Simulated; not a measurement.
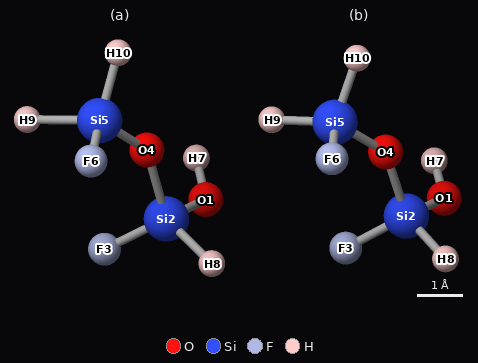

The structure of Si2H4O2F2 before (left) and after (right) a relaxation, at one scale.

Style: ball-and-stick. Shown from a free direction.

The calculation used RKS CAM-B3LYP-d4/6-31G* in the program.

The input:
```yaml
crystal:
  periodic: [false, false, false]
  atoms:
    - {symbol: O, position_ang: [-1.789796, -1.103887, 1.995296]}
    - {symbol: Si, position_ang: [-0.459751, -0.020125, 1.448521]}
    - {symbol: F, position_ang: [-1.157000, 1.452880, 1.347395]}
    - {symbol: O, position_ang: [0.258112, -0.499266, -0.302559]}
    - {symbol: Si, position_ang: [1.078156, 0.050300, -1.730276]}
    - {symbol: F, position_ang: [2.456948, 0.850925, -1.467588]}
    - {symbol: H, position_ang: [-2.485645, -1.528870, 1.279689]}
    - {symbol: H, position_ang: [0.862868, -0.162717, 2.550899]}
    - {symbol: H, position_ang: [0.070961, 1.284572, -2.476380]}
    - {symbol: H, position_ang: [1.079926, -1.167189, -2.740113]}
basis:
  gaussian: {orbitals: "6-31G*"}
hamiltonian: {xc: {name: CAM-B3LYP}, dispersion: d4}
relax: {f_tol: 0.0001, max_steps: 2}
output: {forces: true}
```

Run as
```bash
dft run in.yaml --threads 4 --pin off --events-out ev --progress --plain --max-ram 10444MiB
```

> Describe what moved and what it gained.

The relaxation stopped without meeting its thresholds, so the last structure isn't shown to be converged. The input was poor on purpose: steps. Over 1 geometry step the energy falls by 219.3 kJ/mol. The largest force component goes from 3.8 to 2.2 eV/Å. The largest move after the best rigid fit is that of H8, 0.20 Å. Largest moves by element: H 0.20 Å, Si 0.16 Å, O 0.10 Å, F 0.09 Å. Near-neighbour distances that change, for instance: Si5–H9 1.759 → 1.504 Å, Si2–H8 1.728 → 1.532 Å, Si2–O4 1.952 → 1.830 Å, O1–H7 1.085 → 1.015 Å. Among the angles between lasting bonds that change: F6–Si5–H10 119.0° → 108.4°, O4–Si5–H9 107.5° → 115.3°, F3–Si2–H8 116.2° → 111.6°.

Time and hardware: the run behind this (10 atoms in its input) lasted 3.3 s of wall time on 4 threads of AMD EPYC 7B13. The host was shared, so the time is rough. The program was a development build.
